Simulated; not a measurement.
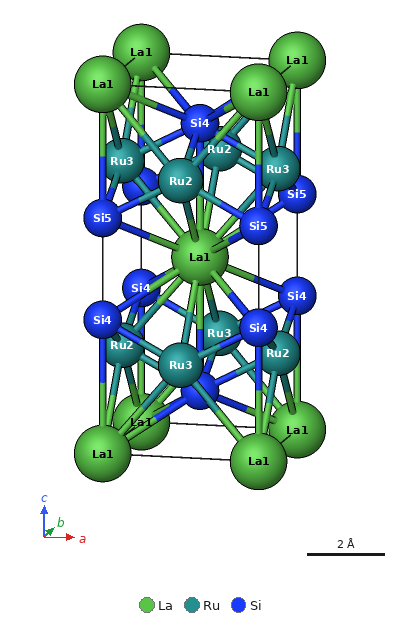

Fig. 1: The input geometry (ball-and-stick view of the cell 2 times as large as that of the calculation, set on its symmetry axes, seen slightly off an axis; atoms are numbered from 1 in the order of the input).

Single-point calculation, with input and output: LaRu2Si2

System: LaRu2Si2 (I4/mmm, 5 atoms in the cell).
Method: DFT PBE, spin-orbit coupling, plane waves, PAW.

It belongs to a series of runs on one base structure; here: spin-orbit coupling: bands, spin texture, Fermi surface. Figures and captions count atoms from 1; the log counts them from 0 in places.

## The input
```yaml
crystal:
  lattice:
    - [-2.112812032, 2.112812032, 4.9611336477]
    - [2.112812032, -2.112812032, 4.9611336477]
    - [2.112812032, 2.112812032, -4.9611336477]
  atoms:
    - { symbol: La, position: [0.0, 0.0, 0.0] }
    - { symbol: Ru, position: [0.75, 0.25, 0.5] }
    - { symbol: Ru, position: [0.25, 0.75, 0.5] }
    - { symbol: Si, position: [0.3621164476, 0.3621164476, 0.0] }
    - { symbol: Si, position: [0.6378835524, 0.6378835524, 0.0] }
basis:
  ecutwfc: 420
  ecutrho_ratio: 4
kpoints:
  mp_grid: { grid: [8, 8, 8] }
  band_path:
    path:
      - [[0.0, 0.0, 0.0], [0.0, 0.0, 0.5], [0.25, 0.25, 0.25], [0.0, 0.5, 0.0], [0.0, 0.0, 0.0], [0.5, 0.5, -0.5], [0.29534192, 0.70465808, -0.29534192]]
      - [[-0.29534192, 0.29534192, 0.29534192], [0.0, 0.0, 0.0]]
      - [[0.0, 0.0, 0.5], [-0.09068383, 0.09068383, 0.5]]
      - [[0.5, 0.5, -0.09068383], [0.5, 0.5, -0.5]]
    npoints: 10
hamiltonian:
  xc: pbe
scf:
  occupations: { method: gaussian, width: 0.05 }
output:
  forces: true
  stress: true
  eigenvalues: true
  populations: true
  hubbard: { sites: [{ species: La, l: f }] }
  eigenstates:
    nscf_kmesh: { grid: [12, 12, 12] }
    de_dk: true
    e_range: [-2.5, 2.5]
  write_density: true
  write_potential: true
  elf: true
  volumetric_format: npy
magnetization:
  noncollinear: true
  spin_orbit: true
```

Run on 8 threads of Intel Xeon @ 2.50GHz (Skylake/Cascade Lake), 189 GiB of memory available, shared host.

Command:
```bash
dft run input.yaml --threads 8 --pin off --max-ram 15360MiB --backend cpu --events-out ev --progress --plain --runs-dir out
```

## Output
```
La: projections on atomic orbitals take those of the free atom [Kr 4d10] 4f0 5s2 5p6 5d1 6s2, of charge +0.00 (hamiltonian.pseudopotentials.projection_atoms); the dataset's partial waves leave at most 8.5e-6 of an orbital's norm unspanned inside its sphere
Engine: dft, x86_64-unknown-linux-gnu
Pseudopotentials: kind: paw_fr
Pseudopotential: La, paw_fr, valence charge 11, recommended cutoff 420 eV (normal), La.paw#standard-fr
Pseudopotential: Ru, paw_fr, valence charge 16, recommended cutoff 420 eV (normal), Ru.paw#standard-fr
Pseudopotential: Si, paw_fr, valence charge 4, recommended cutoff 420 eV (normal), Si.paw#standard-fr
Functional definition: PBE
  parameter kappa = 0.804
  parameter beta = 0.06672455060314922
  exchange = pbe_x(kappa = kappa, mu = beta*pi^2/3)
  correlation = pbe_c(beta = beta)
non-collinear run that drives no moment, with spin-orbit: no starting moment large enough to seed its density (crystal.atoms[].spin), no starting occupations that ask for one, no magnetisation constraint and no magnetic field, so the semilocal B_xc is pinned to zero
Crystal: 5 atoms, lattice volume = 88.586 Å³
Basis set: ecut = 420 eV, 1693 PW (Γ), exchange–correlation on 80×80×80 points (8 copies of the dense FFT grid, shifted against one another)
Bands: 62, of which v1, the nominal top of the filled ones, is band 51 counted from 1 (50 counted from 0)
Symmetry: 16 space group operations + 16 with time reversal
Magnetic group: BNS 139.532 (UNI 1192), of the structure as read, at distance tolerance 4.5e-5 Å
k-points: 59 of 512
Projection manifold: j_resolved (fully-relativistic pseudo-atomic orbitals)
Non-local potential: La, projectors of the file, l = 0: 3, l = 1: 4, l = 2: 4, l = 3: 6
Non-local potential: Ru, projectors of the file, l = 0: 3, l = 1: 4, l = 2: 4, l = 3: 2
Non-local potential: Si, projectors of the file, l = 0: 2, l = 1: 4, l = 2: 4
PAW form: soft (Blöchl's): semilocal exchange-correlation on the pseudo side does not see the compensation charge
PAW one-centre angular grid: La, 590 points (default); XC on 64 Gauss nodes
PAW one-centre angular grid: Ru, 590 points (default); XC on 64 Gauss nodes
PAW one-centre angular grid: Si, 110 points (default); XC on 64 Gauss nodes
Initial density: superposition of atomic densities (chi_scale 0.1, normalization cell, long waves kept (reshape's long-wave potential 0.00 eV rms))
Initial wavefunctions: pseudopotential atomic-orbital guess
Functional: x = pbe(κ = 0.804, μ = 0.2195149727645171), c = pbe(β = 0.06672455060314922)
SCF iter   1: F=—  HF=-19299.739403 eV  |F-HF|=—  |Δ(HF+E_count)|=         —  Δρ=2.28e-1  dr2=9.94e1  dr2_m=0.00e0 (ungated)  ethr=3.10e-3  |M|=0.00e0 ∫|m|=0.00e0 μB  |m|>n=0.0e0 m-floor=0.0e0 τ_xc=0.0e0  β_m=0.30  ⟨swp⟩=4.6  Hψ=8124  notcnv=0
preconditioner: auto → Kerker (q_TF=auto, 2.488 Å⁻¹)  [metal: Δε(μ)=0.004 eV  Ē_g=6.418 eV  σ=0.050 eV  W_gap=0.04  n_scr=30 (ndim 8)  ℏωp=22.7 eV  f_vac=0.000  D(μ)=8.09/eV (n_scr^D=102)]
spin=Noncollinear: Kerker preconditioning applied to the charge; magnetization (m_x, m_y, m_z) channels mix plain (no charge-response kernel on spin).
SCF iter   2: F=—  HF=-19292.195736 eV  |F-HF|=—  |Δ(HF+E_count)|=    7.54e0  Δρ=4.42e-2  dr2=1.16e0  dr2_m=0.00e0 (ungated)  ethr=3.10e-3  |M|=0.00e0 ∫|m|=0.00e0 μB  |m|>n=0.0e0 m-floor=0.0e0 τ_xc=0.0e0  β_m=0.30  ⟨swp⟩=7.2  Hψ=6454  notcnv=0  defer=242
SCF iter   3: F=—  HF=-19292.038997 eV  |F-HF|=—  |Δ(HF+E_count)|=   1.57e-1  Δρ=3.18e-2  dr2=5.65e-1  dr2_m=0.00e0 (ungated)  ethr=2.27e-3  |M|=0.00e0 ∫|m|=0.00e0 μB  |m|>n=0.0e0 m-floor=0.0e0 τ_xc=0.0e0  β_m=0.61  ⟨swp⟩=2.5  Hψ=2272  notcnv=0  defer=254
SCF iter   4: F=—  HF=-19291.915790 eV  |F-HF|=—  |Δ(HF+E_count)|=   1.23e-1  Δρ=8.10e-3  dr2=6.54e-2  dr2_m=0.00e0 (ungated)  ethr=1.11e-3  |M|=0.00e0 ∫|m|=0.00e0 μB  |m|>n=0.0e0 m-floor=0.0e0 τ_xc=0.0e0  β_m=0.76  ⟨swp⟩=4.0  Hψ=3228  notcnv=0  defer=270
SCF iter   5: F=—  HF=-19291.901328 eV  |F-HF|=—  |Δ(HF+E_count)|=   1.45e-2  Δρ=1.24e-3  dr2=2.12e-3  dr2_m=0.00e0 (ungated)  ethr=1.28e-4  |M|=0.00e0 ∫|m|=0.00e0 μB  |m|>n=0.0e0 m-floor=0.0e0 τ_xc=0.0e0  β_m=0.88  ⟨swp⟩=4.0  Hψ=3265  notcnv=0  defer=294
SCF iter   6: F=—  HF=-19291.901033 eV  |F-HF|=—  |Δ(HF+E_count)|=   2.96e-4  Δρ=3.09e-4  dr2=1.17e-4  dr2_m=0.00e0 (ungated)  ethr=4.15e-6  |M|=0.00e0 ∫|m|=0.00e0 μB  |m|>n=0.0e0 m-floor=0.0e0 τ_xc=0.0e0  β_m=0.92  ⟨swp⟩=2.1  Hψ=3319  notcnv=0  defer=300
SCF iter   7: F=—  HF=-19291.901028 eV  |F-HF|=—  |Δ(HF+E_count)|=   4.32e-6  Δρ=1.23e-4  dr2=2.99e-5  dr2_m=0.00e0 (ungated)  ethr=2.29e-7  |M|=0.00e0 ∫|m|=0.00e0 μB  |m|>n=0.0e0 m-floor=0.0e0 τ_xc=0.0e0  β_m=0.96  ⟨swp⟩=2.2  Hψ=2837  notcnv=0  defer=300
SCF iter   8: F=—  HF=-19291.901024 eV  |F-HF|=—  |Δ(HF+E_count)|=   4.29e-6  Δρ=5.57e-5  dr2=4.00e-6  dr2_m=0.00e0 (ungated)  ethr=5.86e-8  |M|=0.00e0 ∫|m|=0.00e0 μB  |m|>n=0.0e0 m-floor=0.0e0 τ_xc=0.0e0  β_m=0.98  ⟨swp⟩=2.6  Hψ=2788  notcnv=0  defer=300
SCF iter   9: F=—  HF=-19291.901156 eV  |F-HF|=—  |Δ(HF+E_count)|=   1.32e-4  Δρ=2.19e-5  dr2=9.21e-7  dr2_m=0.00e0 (ungated)  ethr=7.84e-9  |M|=0.00e0 ∫|m|=0.00e0 μB  |m|>n=0.0e0 m-floor=0.0e0 τ_xc=0.0e0  β_m=0.99  ⟨swp⟩=2.0  Hψ=2920  notcnv=0  defer=300
SCF iter  10: F=—  HF=-19291.901156 eV  |F-HF|=—  |Δ(HF+E_count)|=   1.85e-7  Δρ=2.39e-6  dr2=3.68e-9  dr2_m=0.00e0 (ungated)  ethr=1.81e-9  |M|=0.00e0 ∫|m|=0.00e0 μB  |m|>n=0.0e0 m-floor=0.0e0 τ_xc=0.0e0  β_m=0.99  ⟨swp⟩=2.1  Hψ=2784  notcnv=0  defer=300
SCF iter  11: F=—  HF=-19291.901156 eV  |F-HF|=—  |Δ(HF+E_count)|=  4.26e-10  Δρ=5.18e-7  dr2=3.31e-10  dr2_m=0.00e0 (ungated)  ethr=7.21e-12  |M|=0.00e0 ∫|m|=0.00e0 μB  |m|>n=0.0e0 m-floor=0.0e0 τ_xc=0.0e0  β_m=1.00  ⟨swp⟩=2.2  Hψ=3205  notcnv=0  defer=300
SCF iter  12: F=—  HF=-19291.901156 eV  |F-HF|=—  |Δ(HF+E_count)|=  3.64e-12  Δρ=2.10e-7  dr2=5.54e-11  dr2_m=0.00e0 (ungated)  ethr=1.00e-12  |M|=0.00e0 ∫|m|=0.00e0 μB  |m|>n=0.0e0 m-floor=0.0e0 τ_xc=0.0e0  β_m=1.00  ⟨swp⟩=2.1  Hψ=2802  notcnv=0  defer=300
SCF iter  13: F=-19291.901156 eV  HF=-19291.901156 eV  |F-HF|=1.09e-11  |Δ(HF+E_count)|=  7.28e-12  Δρ=3.20e-8  dr2=8.89e-13  dr2_m=0.00e0 (ungated)  ethr=1.00e-12  |M|=0.00e0 ∫|m|=0.00e0 μB  |m|>n=0.0e0 m-floor=0.0e0 τ_xc=0.0e0  ⟨swp⟩=17.3  Hψ=12392  notcnv=0
SCF 1 converged in 13 iterations: F = -19291.901156 eV  dr2 = 8.89e-13
  greatest PAW one-centre occupation: 0.998 electrons in one spin orbital (limit 2), on the Ru atom at site 1 (counted from 0), in its partial waves of l = 0
```

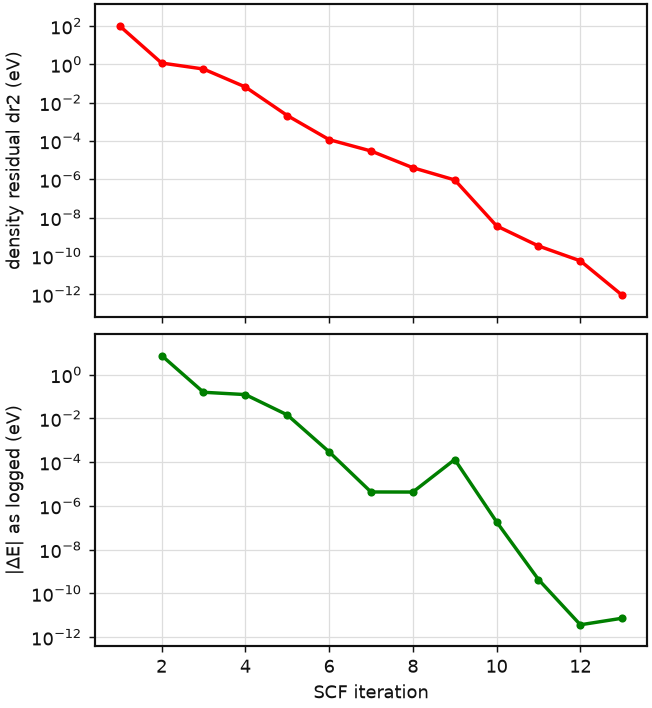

Fig. 2: Convergence of the self-consistent field: density residual dr2 and size of the energy change against the SCF iteration. The residual falls at every step.

```
NSCF: frozen V_eff on 94 k-points
NSCF: frozen V_eff on 163 k-points
SCF converged after 13 iterations
Magnetization: |M| = 0.0000 μB,  M = (+0.0000, +0.0000, +0.0000) μB
Absolute magnetization: 0.0000 μB (∫|m|)
  site 0: m = (+0.0000, +0.0000, +0.0000) μB, |m| = 0.0000 μB  (R = 1.34 Å)
  site 1: m = (+0.0000, +0.0000, +0.0000) μB, |m| = 0.0000 μB  (R = 0.98 Å)
  site 2: m = (+0.0000, +0.0000, +0.0000) μB, |m| = 0.0000 μB  (R = 0.98 Å)
  site 3: m = (+0.0000, +0.0000, +0.0000) μB, |m| = 0.0000 μB  (R = 0.98 Å)
  site 4: m = (+0.0000, +0.0000, +0.0000) μB, |m| = 0.0000 μB  (R = 0.98 Å)
Free energy (F): -19291.901156 eV
Harris-Foulkes:  -19291.901156 eV  (|F-HF|=1.09e-11)
Internal energy: -19291.898089 eV  (E = F + TS)
E sigma→0 (E₀):  -19291.899622 eV
Entropy (-TS):   -0.003067 eV (-0.613 meV/atom)
Fermi energy:    14.785628 eV
--- Per-component energies (eV) ---
  E_band       = -289.587288
  E_kinetic    = 1311.911228
  E_local      = -4531.816673  (includes V_loc(G=0)·N_el)
  E_nonlocal   = 834.134255
  E_hartree    = 1667.905657
  E_xc         = -634.977353
  E_vxc        = -725.024502  (∫ρ·V_xc dr)
  E_paw        = -13372.664196  (= ΣΔE_a)
  E_vpaw       = -514.602516  (= ΣTr[D̂ρ^β])
  E_aug_tail   = -0.000339  (compensation charges beyond the density's cutoff)
  E_ewald      = -4566.390667
  E_smearing   = -0.003067  (= −TS)
  E_closure    = -0.000000  (closes the sum)
  Σ components = -19291.901156   (vs F -19291.901156, Δ=0.00e0)
--- Forces (eV/Å), atoms counted from 1 ---
  atom   1  La     0.00000000     0.00000000     0.00000000
  atom   2  Ru     0.00000000     0.00000000     0.00000000
  atom   3  Ru    -0.00000000    -0.00000000     0.00000000
  atom   4  Si     0.00000000     0.00000000     0.01154220
  atom   5  Si    -0.00000000    -0.00000000    -0.01154220
  max |Σ_I F_I| component: 1.39e-17 eV/Å
--- Stress (GPa, compression-positive) ---
        1.736096      -0.000000       0.000000
       -0.000000       1.736096      -0.000000
        0.000000      -0.000000       1.654944
  P = ⅓ Tr σ = 1.7090 GPa (17.090 kbar)
--- Band table (eV; the first three rows and the last of 59) ---
  k-point 0: bands = ["-57.3125", "-57.3125", "-57.2809", "-57.2809", "-29.7366", "-29.7366", "-29.6412", "-29.6412", "-26.4692", "-26.4692", "-26.2673", "-26.2673", "-26.2658", "-26.2658", "-26.2358", "-26.2358", "-17.2763", "-17.2763", "-2.7337", "-2.7337", "-0.3601", "-0.3601", "-0.3212", "-0.3212", "4.9120", "4.9120", "7.3689", "7.3689", "9.4089", "9.4089", "11.0721", "11.0721", "11.1572", "11.1572", "11.1662", "11.1662", "12.9242", "12.9242", "12.9563", "12.9563", "13.1661", "13.1661", "13.6900", "13.6900", "14.2298", "14.2298", "14.2365", "14.2365", "14.3996", "14.3996", "14.4748", "14.4748", "14.6566", "14.6566", "16.0014", "16.0014", "16.6642", "16.6642", "16.7486", "16.7486", "17.3382", "17.3382"]
  k-point 1: bands = ["-57.3102", "-57.3102", "-57.2832", "-57.2832", "-29.7299", "-29.7299", "-29.6484", "-29.6484", "-26.4558", "-26.4558", "-26.2855", "-26.2855", "-26.2634", "-26.2634", "-26.2359", "-26.2359", "-17.2706", "-17.2706", "-2.7563", "-2.7563", "-0.3921", "-0.3921", "-0.3675", "-0.3675", "5.2240", "5.2240", "7.4636", "7.4636", "9.6707", "9.6707", "10.6859", "10.6859", "11.3438", "11.3438", "11.4314", "11.4314", "12.2353", "12.2353", "12.3257", "12.3257", "13.5677", "13.5677", "13.8001", "13.8001", "14.0045", "14.0045", "14.1423", "14.1423", "14.3139", "14.3139", "14.3628", "14.3628", "14.6972", "14.6972", "16.1948", "16.1948", "16.2843", "16.2843", "16.9005", "16.9005", "17.3660", "17.3660"]
  k-point 2: bands = ["-57.3045", "-57.3045", "-57.2887", "-57.2887", "-29.7140", "-29.7140", "-29.6662", "-29.6662", "-26.4282", "-26.4282", "-26.3346", "-26.3346", "-26.2521", "-26.2521", "-26.2298", "-26.2298", "-17.2569", "-17.2569", "-2.8061", "-2.8061", "-0.5140", "-0.5140", "-0.3970", "-0.3970", "5.8898", "5.8898", "7.6848", "7.6848", "9.6712", "9.6712", "10.8985", "10.8985", "11.0287", "11.0287", "11.7774", "11.7774", "11.8364", "11.8364", "11.8756", "11.8756", "13.2741", "13.2741", "13.5765", "13.5765", "13.7593", "13.7593", "13.8188", "13.8188", "13.9532", "13.9532", "14.5163", "14.5163", "14.9377", "14.9377", "16.0747", "16.0747", "16.4454", "16.4454", "17.1617", "17.1617", "17.3776", "17.3776"]
  k-point 58: bands = ["-57.3125", "-57.3125", "-57.2809", "-57.2809", "-29.7366", "-29.7366", "-29.6414", "-29.6414", "-26.4693", "-26.4693", "-26.2673", "-26.2673", "-26.2656", "-26.2656", "-26.2368", "-26.2368", "-17.2700", "-17.2700", "-2.7547", "-2.7547", "-0.4631", "-0.4631", "-0.3057", "-0.3057", "6.0166", "6.0166", "6.3270", "6.3270", "9.7868", "9.7868", "10.8172", "10.8172", "10.8746", "10.8746", "11.1225", "11.1225", "12.0041", "12.0041", "12.3347", "12.3347", "12.5952", "12.5952", "12.6086", "12.6086", "14.5080", "14.5080", "15.2523", "15.2523", "15.3192", "15.3192", "15.9995", "15.9995", "16.0874", "16.0874", "17.0712", "17.0712", "17.0780", "17.0780", "17.1993", "17.1993", "17.3202", "17.3202"]
--- Löwdin populations: 5 sites ---
  site symbol       q [e]
     0     La     10.7541
     1     Ru     15.9656
     2     Ru     15.9656
     3     Si      4.0090
     4     Si      4.0090
  spilling = 0.005820 (of n_electrons = 51.000000)
--- Occupation matrices: 1 shell (Löwdin-built; ε = 2.00e-2, provisional) ---
  La0 f_4F: site group D4h (4/mmm)
  La0 f_4F spinor Tr n = 0.2217  λ = 0.011 0.011 0.011 0.011 0.016 0.016 0.017 0.017 0.017 0.017 0.019 0.019 0.020 0.020  [14× z3 0.14 E3/2u(0.57)]
  Tr n, λ and their labels are of the run-group-symmetrised matrices; stabiliser: 32 of 32 elements of G0×{1,Θ} (closed), max defect 7.2e-17 at τ = 4.2e-3
--- Fermi surface from the table of eigenstates, both spin states counted (twice the sheets' area in a run without spin) ---
  How far the three rows differ hints at the mesh's error and does not bound it.
  reading                E - E_F (eV)   area (Å⁻²)  resistivity times mean free path along x, y, z (Ω·m²), under one mean free path over the surface
  by tetrahedra               -0.0130       18.240  2.5809e-15  2.5809e-15  9.8527e-16
  by the states' slopes       -0.0116       19.301  2.2821e-15  2.2821e-15  9.8263e-16
  on every second point       -0.0217       16.622  2.7494e-15  2.7494e-15  1.1066e-15
```

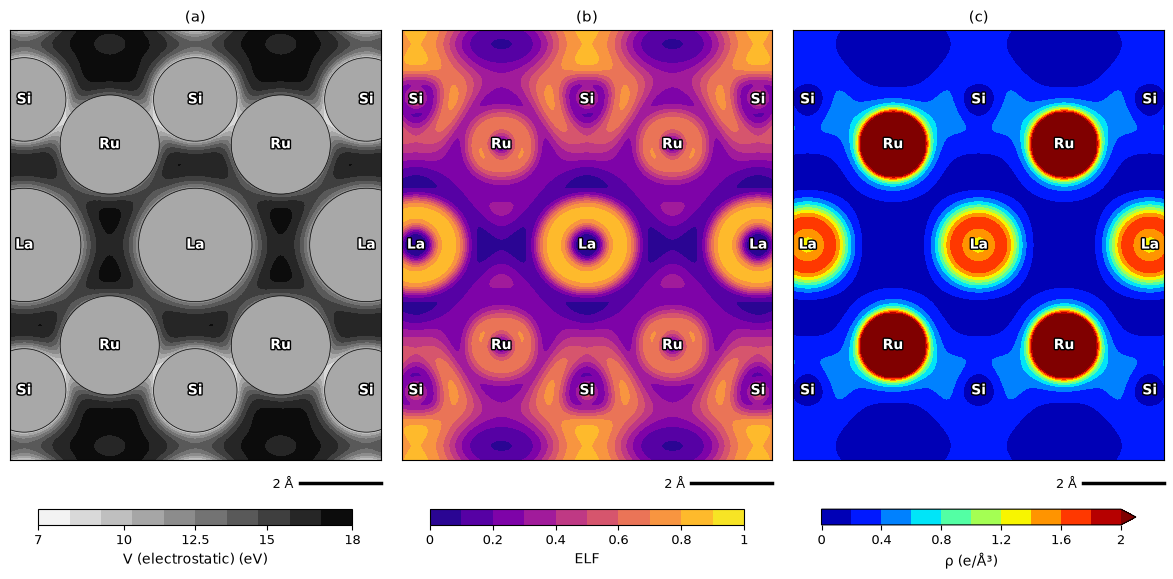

Fig. 3: (a) electrostatic potential (local pseudopotential plus Hartree) felt by an electron; (b) ELF; (c) valence charge density (pseudo) on the (100) plane of the conventional cell. Grey discs, where drawn, cover atomic cores. Si–Ru (2.39 Å): ρ is about 0.57 e/Å³ halfway; the ELF is about 0.45 at the midpoint. La–Ru (3.26 Å): ρ is about 0.17 e/Å³ halfway; the ELF is about 0.15 at the midpoint (no shared electron pair). La–Si (3.59 Å): the density is about 0.12 e/Å³ at the midpoint; the ELF peaks at about 0.50 in the valence shell of Si, 1.0 Å from its nucleus, and drops to about 0.05 between the two atoms (a polar contact without a shared pair, in a metal). Away from the nuclei the density in this plane falls to 0.06 e/Å³ at its lowest. The strong features right at La and Ru lie inside the PAW spheres (semicore, d or f shells) and say nothing about bonding. Outside the cores the potential energy rises away from the atoms and is highest about 1.9 Å from the nearest atoms; outside the discs it spans about 10 eV, and its zero is arbitrary. In a PAW calculation such maps are meaningful between the atoms, not at the nuclei.

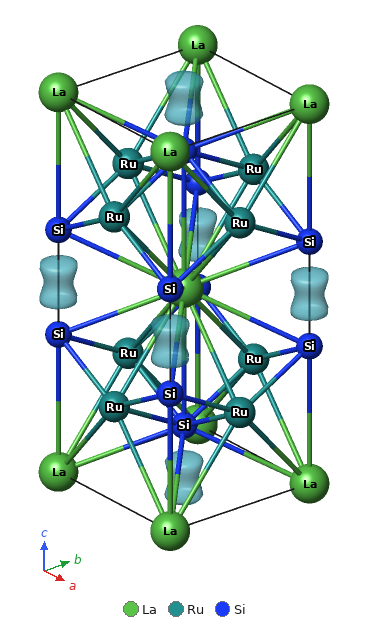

Fig. 4: Isosurface of the electron localisation function at 0.75 (cyan), seen at an oblique angle. Core shells and regions of very low density are left out. Sticks mark near contacts. The outline is the cell set on symmetry axes. Along the contacts the grid gives the following. Si–Ru (2.39 Å): the ELF is about 0.45 at the midpoint. La–Ru (3.26 Å): the ELF is about 0.15 at the midpoint; no shared electron pair.

## Summary

| quantity | value |
| --- | --- |
| outcome | converged |
| space group (tolerance 0.01 Å) | I4/mmm (139) |
| electrons treated | 51 |
| free energy | −19291.9012 eV |
| Fermi energy | 14.786 eV |
| gap on the k-point mesh | none (metallic) |
| net moment of the cell | 0.00 μB |
| integrated absolute moment | 0.00 μB |
| pressure | 1.71 GPa |
| largest force (length of the vector) | 0.012 eV/Å |
| wall time | 88 s (CPU time 11 min) |
| peak memory | 1.8 GiB |
